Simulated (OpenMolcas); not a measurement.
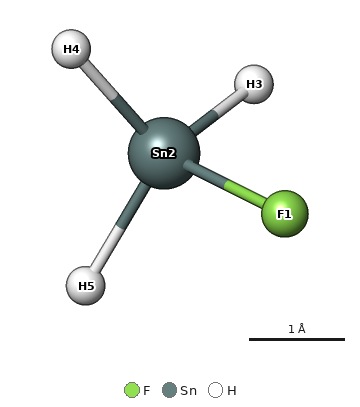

Fig. 1: The starting structure (ball-and-stick view, seen at a tilt; atoms are numbered from 1 in the order of the input). Sticks mark near contacts. Bond lengths as drawn: F–Sn 1.93 Å and H–Sn 1.70 Å.

# SnH₃F: geometry relaxation (part 1 of 4)

SnH₃F, SMILES [F][SnH3], computed with HF/ANO-RCC-VDZ, RHF, DKH2 (OpenMolcas 26.06).

The geometry comes from this level: PBE0-D4/def2-TZVP.

Input file:
```
>>> EXPORT MOLCAS_PRINT=2

&gateway
  coord
  geom.xyz
  basis
  ANO-RCC-VDZ
  group
  NoSym
  ricd
>>> EXPORT MOLCAS_MAXITER=50
>>> Do While

&seward

&scf
  prorbitals
  0

&slapaf
>>> EndDo
```

File geom.xyz:
```
5

F     -1.285000     0.718300     1.005000
Sn     0.100400    -0.065900    -0.079000
H     -0.528400    -0.054800    -1.659100
H      0.318900    -1.626500     0.560600
H      1.444100     0.955200     0.131000
```

Run as:
```bash
export MOLCAS_MEM=1860
pymolcas test.inp > test.log
```

Log:
```
--- Start Module: gateway ---

                                              &GATEWAY

                       available to each process: 1.9 GB of memory, 1 thread

++    Symmetry information:
      ---------------------

                    Character Table for C1

                             E
                    a        1  x, y, xy, Rz, z, xz, Ry, yz, Rx, I
--

++    Basis set information:
      ----------------------

      Basis set label: F.ANO-RCC...3S2P.

      Electronic valence basis set:
      ------------------
      Associated Effective Charge   9.000000 au
      Associated Actual Charge      9.000000 au
      Nuclear Model: Point charge

      Shell  nPrim  nBasis  Cartesian Spherical Contaminant
         s      14       3        X
         p       9       2        X

      Basis set label: SN.ANO-RCC...6S5P2D.

      Electronic valence basis set:
      ------------------
      Associated Effective Charge  50.000000 au
      Associated Actual Charge     50.000000 au
      Nuclear Model: Point charge

      Shell  nPrim  nBasis  Cartesian Spherical Contaminant
         s      22       6        X
         p      19       5        X
         d      13       2                 X

      Basis set label: H.ANO-RCC...2S.

      Electronic valence basis set:
      ------------------
      Associated Effective Charge   1.000000 au
      Associated Actual Charge      1.000000 au
      Nuclear Model: Point charge

      Shell  nPrim  nBasis  Cartesian Spherical Contaminant
         s       8       2        X
--

++    Molecular structure info:
      -------------------------

                    ************************************************
                    **** Cartesian Coordinates / bohr, angstrom ****
                    ************************************************

     Center  Label                x              y              z                     x              y              z
        1      F1              -2.428298       1.357390       1.899175             -1.285000       0.718300       1.005000
        2      SN2              0.189729      -0.124533      -0.149288              0.100400      -0.065900      -0.079000
        3      H3              -0.998531      -0.103557      -3.135245             -0.528400      -0.054800      -1.659100
        4      H4               0.602634      -3.073640       1.059380              0.318900      -1.626500       0.560600
        5      H5               2.728953       1.805066       0.247554              1.444100       0.955200       0.131000

                    ***************************************
                    *    InterNuclear Distances / bohr    *
                    ***************************************

               1 F1            2 SN2           3 H3            4 H4            5 H5
    1 F1       0.000000
    2 SN2      3.639555        0.000000
    3 H3       5.433597        3.213773        0.000000
    4 H4       5.433767        3.213814        5.383307        0.000000
    5 H5       5.433738        3.213799        5.383337        5.383500        0.000000

                    *******************************************
                    *    InterNuclear Distances / angstrom    *
                    *******************************************

               1 F1            2 SN2           3 H3            4 H4            5 H5
    1 F1       0.000000
    2 SN2      1.925970        0.000000
    3 H3       2.875336        1.700655        0.000000
    4 H4       2.875426        1.700677        2.848724        0.000000
    5 H5       2.875410        1.700669        2.848739        2.848825        0.000000
--

            Nuclear Potential Energy            175.84153798 au

--- Stop Module: gateway /rc=_RC_ALL_IS_WELL_ ---
--- Module gateway spent 3 seconds ---

>>> EXPORT MOLCAS_MAXITER = 50

--- Start Module: seward ---

                                              &SEWARD

                       available to each process: 1.9 GB of memory, 1 thread

               SEWARD will generate:
                  Multipole Moment integrals up to order  2
                  Kinetic Energy integrals
                  Nuclear Attraction integrals (point charge)
                  One-Electron Hamiltonian integrals
                  Velocity integrals
                  Relativistic Douglas-Kroll-Hess integrals:
                    - Parametrization         : EXP
                    - DKH order of Hamiltonian: 2
                    - DKH order of Properties : 0
                         - multipole moment operators
                         - electric potential operators
                         - contact operators
                  Orbital angular momentum around ( -0.1482   0.0668   0.1151 )
                  Velocity quadrupole around ( -0.1482   0.0668   0.1151 )
                  Atomic mean-field integrals
                  RI decomposed two-electron repulsion integrals stored Cholesky style
                   - acCD auxiliary basis
                   - CD Threshold:   1.00E-04

                   Integrals are discarded if absolute value <: 1.00E-14
                   Integral cutoff threshold is set to       <: 1.00E-16

            Nuclear Potential Energy            175.84153798 au

      Basis set specifications :
      Symmetry species         a
      Basis functions           46

--- Stop Module: seward /rc=_RC_ALL_IS_WELL_ ---
--- Module seward spent 1 second ---

--- Start Module: scf ---

                                                &SCF

                       available to each process: 1.9 GB of memory, 1 thread

++    Input section:
      --------------

      Header of the integral files:

      Cartesian coordinates in angstrom:
      -----------------------------------------------------
      No.  Label        X            Y            Z
      -----------------------------------------------------
       1   F1        -1.28500000   0.71830000   1.00500000
       2   SN2        0.10040000  -0.06590000  -0.07900000
       3   H3        -0.52840000  -0.05480000  -1.65910000
       4   H4         0.31890000  -1.62650000   0.56060000
       5   H5         1.44410000   0.95520000   0.13100000
      -----------------------------------------------------
      Nuclear repulsion energy =  175.84153798
--

++    Orbital specifications:
      -----------------------

      Symmetry species               1
                                     a
      Frozen orbitals                0
      Occupied orbitals             31
      Secondary orbitals            15
      Deleted orbitals               0
      Total number of orbitals      46
      Number of basis functions     46
--

      Molecular charge                           0.000

++    Optimization specifications:
      ----------------------------

      SCF Algorithm: LK-RI/DF
      LK screening threshold:                     4.50E-02
      Local-Exchange (LK) algorithm.
       - the density matrix is decomposed
      The actual AO density is used
      Number of density matrices in core                 5
      Maximum number of NDDO SCF iterations            400
      Maximum number of HF SCF iterations              400
      Threshold for SCF energy change             1.00E-09
      Threshold for density matrix                1.00E-04
      Threshold for Fock matrix                   1.50E-04
      Threshold for linear dependence             1.00E-09
      Threshold at which DIIS is turned on        1.50E-01
      Maximum depth in the DIIS procedure                5
      Maximum depth in the BFGS Hessian update          30
      Threshold at which QNR/C2DIIS is turned on  7.50E-02
      Threshold for Norm(delta) (QNR/C2DIIS)      1.00E-03
      All orbitals punched on: SCFORB
--

      Input vectors read from INPORB
      Orbital file label: *Guess orbitals

++ Convergence information
                                   SCF        iterations: Energy and convergence statistics

Iter     Tot. SCF        One-elec.       Two-elec.     Energy      Max Dij or  Max Fij      DNorm      TNorm      AccCon     Time
         Energy          Energy          Energy        Change      Delta Norm                                                in Sec.

 The total and one-electron energies are shifted by a value of      6000. a.u.

   1  -273.536504817 -2971.227423357  2521.849380560   0.00E+00    2.62E-01*   1.36E-01*    1.10E+01   5.54E+02   None         0.
   2  -273.672553379 -2978.542287741  2529.028196382  -1.36E-01*   1.12E-01*   1.08E-01*    1.11E+01   5.55E+02   EDIIS        0.
   3  -273.691373859 -2980.494867406  2530.961955567  -1.88E-02*   9.94E-03*   4.28E-02*    1.10E+01   5.55E+02   c2DIIS       0.
   4  -273.713515705 -2979.466493039  2529.911439353  -2.21E-02*   4.00E-03*   1.82E-03*    1.11E+01   5.55E+02   QNRc2DIIS    0.
   5  -273.713557918 -2979.534834167  2529.979738268  -4.22E-05*   2.55E-03*   1.16E-03*    1.11E+01   5.55E+02   QNRc2DIIS    0.
   6  -273.713564640 -2979.534990984  2529.979888364  -6.72E-06*   5.70E-04    3.63E-04*    1.11E+01   5.55E+02   QNRc2DIIS    0.
   7  -273.713565876 -2979.533061791  2529.977957935  -1.24E-06*   2.71E-04    6.22E-05     1.11E+01   5.55E+02   QNRc2DIIS    0.
   8  -273.713565969 -2979.533440524  2529.978336574  -9.31E-08*   2.67E-05    8.58E-06     1.11E+01   5.55E+02   QNRc2DIIS    0.
   9  -273.713565970 -2979.533085715  2529.977981764  -9.90E-10    4.84E-06    1.90E-06     1.11E+01   5.55E+02   QNRc2DIIS    0.

       Convergence after   9 Iterations
--

 *****************************************************************************************************************************
 *                                             SCF/KS-DFT Program, Final results                                             *
 *                                                       Final Results                                                       *
 *****************************************************************************************************************************

::    Total SCF energy                              -6273.7135659703
      One-electron energy                           -8979.5330857145
      Two-electron energy                            2529.9779817638
      Nuclear repulsion energy                        175.8415379804
      Kinetic energy (interpolated)                  7225.1986751560
      Virial theorem                                    0.8683101805
      Total spin, S(S+1)                                0.0000000000
      Total spin, S                                     0.0000000000
      Max non-diagonal density matrix element           0.0000065647
      Max non-diagonal Fock matrix element              0.0000006575

      No orbitals printed

++    Molecular charges:
      ------------------

      Mulliken charges per centre
      ---------------------------

                F1      SN2     H3      H4      H5
      Total    9.7163 48.8254  1.1528  1.1528  1.1528

      N-E     -0.7163  1.1746 -0.1528 -0.1528 -0.1528

      Total electronic charge=   62.000000

      Total            charge=   -0.000000
--

++    Static properties:
      ------------------

      LoProp Charges per center

                   F1       SN2      H3       H4       H5
      Nuclear      9.0000  50.0000   1.0000   1.0000   1.0000
      Electronic  -9.6535 -49.0566  -1.0966  -1.0966  -1.0966

      Total       -0.6535   0.9434  -0.0966  -0.0966  -0.0966
--

++    Natural Bond Order analysis
      ---------------------------
      Based on LoProp computed density
      -------------------------------------------------------------------------------------
      Atom A       Atom B       Bond Order
      -------------------------------------------------------------------------------------
      NBO located      1.000 non-bonded electrons on atom F1
      NBO located      0.998 non-bonded electrons on atom F1
      NBO located      1.005 non-bonded electrons on atom SN2
      NBO located      0.996 non-bonded electrons on atom SN2
      NBO located      0.996 non-bonded electrons on atom SN2
      NBO located      0.996 non-bonded electrons on atom SN2
      NBO located      0.997 non-bonded electrons on atom SN2
      NBO located      0.997 non-bonded electrons on atom SN2
      NBO located      0.998 non-bonded electrons on atom SN2
      NBO located      0.999 non-bonded electrons on atom SN2
      NBO located      1.000 non-bonded electrons on atom SN2
      NBO located      1.000 non-bonded electrons on atom SN2
      NBO located      1.000 non-bonded electrons on atom SN2
      NBO located      1.000 non-bonded electrons on atom SN2
      NBO located      1.000 non-bonded electrons on atom SN2
      NBO located      1.000 non-bonded electrons on atom SN2
      NBO located      1.000 non-bonded electrons on atom SN2
      NBO located      1.000 non-bonded electrons on atom SN2
      NBO located      1.000 non-bonded electrons on atom SN2
      NBO located      1.000 non-bonded electrons on atom SN2
      NBO located      1.000 non-bonded electrons on atom SN2
      NBO located      1.000 non-bonded electrons on atom SN2
      NBO located      1.000 non-bonded electrons on atom SN2
      NBO located      1.000 non-bonded electrons on atom SN2
      NBO located      1.000 non-bonded electrons on atom SN2
      The remaining    6.892 electrons are to be considered as diffuse
--

++    Molecular properties:
      ---------------------

      Charge (e):
                      =   -0.0000
      Dipole Moment (debye):
      Origin of the operator (angstrom)=   -0.0784    0.0353    0.0609
                   X=  2.8454E+00               Y= -1.6105E+00               Z= -2.2261E+00           Total=  3.9555E+00
      Quadrupole Moment (debye*angstrom):
      Origin of the operator (angstrom)=   -0.0784    0.0353    0.0609
                  XX= -3.7646E+01              XY=  1.8938E+00              XZ=  2.6178E+00              YY= -3.5372E+01
                  YZ= -1.4818E+00              ZZ= -3.6348E+01
      In traceless form (debye*angstrom)
                  XX= -1.7855E+00              XY=  2.8407E+00              XZ=  3.9266E+00              YY=  1.6249E+00
                  YZ= -2.2227E+00              ZZ=  1.6062E-01
--

--- Stop Module: scf /rc=_RC_ALL_IS_WELL_ ---

--- Start Module: slapaf ---

                                              &SLAPAF

                       available to each process: 1.9 GB of memory, 1 thread

--- Stop Module: slapaf /rc=_RC_INVOKED_OTHER_MODULE_ ---

--- Start Module: alaska ---

                                              &ALASKA

                       available to each process: 1.9 GB of memory, 1 thread

                     Threshold for contributions to the gradient: 1.000E-07

                    ********************************************
                    * Symmetry Adapted Cartesian Displacements *
                    ********************************************

           Irreducible representation : a
           Basis function(s) of irrep: x, y, xy, Rz, z, xz, Ry, yz, Rx, I

 Basis Label        Type   Center Phase
   1   F1           x         1     1
   2   F1           y         1     1
   3   F1           z         1     1
   4   SN2          x         2     1
   5   SN2          y         2     1
   6   SN2          z         2     1
   7   H3           x         3     1
   8   H3           y         3     1
   9   H3           z         3     1
  10   H4           x         4     1
  11   H4           y         4     1
  12   H4           z         4     1
  13   H5           x         5     1
  14   H5           y         5     1
  15   H5           z         5     1

                     No automatic utilization of translational and rotational invariance of the energy is employed.

 RI-ERI gradients!

 **************************************************
 *              Molecular gradients               *
 **************************************************

  Irreducible representation: a
 ------------------------------------------------------------------------------------------
                              X                       Y                       Z
 ------------------------------------------------------------------------------------------
  F1                1.74401939486799E-02   -9.87230308496478E-03   -1.36490689764521E-02
  SN2              -1.90100109459514E-02    1.07634358182533E-02    1.48761617620075E-02
  H3               -1.36174925165200E-03    7.93367795029198E-05   -3.08633801707003E-03
  H4                3.36489374298310E-04   -3.07768567391342E-03    1.36093430993167E-03
  H5                2.59507687457639E-03    2.10721616113485E-03    4.98310921581480E-04
 ------------------------------------------------------------------------------------------

--- Stop Module: alaska /rc=_RC_ALL_IS_WELL_ ---
--- Module alaska spent 1 second ---

--- Start Module: slapaf ---

                                              &SLAPAF

                       available to each process: 1.9 GB of memory, 1 thread

++       Slapaf input parameters:
         ------------------------

 Maximum number of iterations:                50
 Convergence test a la Schlegel.
 Convergence criterion on gradient/para.<=: 3.0E-04
 Convergence criterion on step/parameter<=: 3.0E-04
 Convergence criterion on energy change <=: 0.0E+00
 Parameters for step-restricted optimization
 Maximum step length (initial seed):       3.00E-01
```

Cost: the OpenMolcas run behind this (5 atoms in its input) took 24 s on one thread of Arm Neoverse V2. The host was shared with other jobs, which can slow a run.
